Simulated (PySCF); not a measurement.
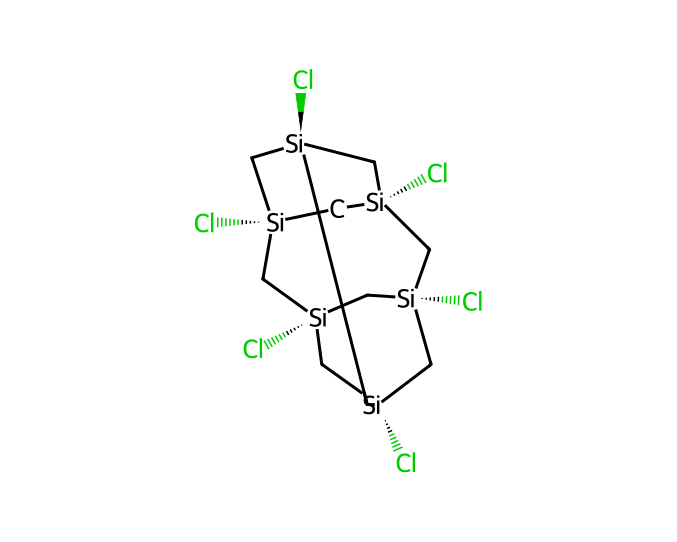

Simulated data, not a measurement (program: PySCF).

Skeletal drawing of a molecule.

Question: Transcribe the drawing into SMILES.

Answer: Cl[Si@]12C[Si@]3(Cl)C[Si@](Cl)(C1)C[Si@@]1(Cl)C[Si@](Cl)(C[Si@](Cl)(C1)C2)C3

Question: Give the formula, hydrogens included.

Answer: C9H18Cl6Si6.

Question: An optimisation with GFN2-xTB gave a structure of which point group?

Answer: D3h.

Cost: the TDDFT PBE/6-31G* run behind this (39 atoms in its input) took 89 s of wall time on one thread of Arm Neoverse V2, with a peak memory of 0.58 GiB. The host was shared with other jobs, which can slow a run.
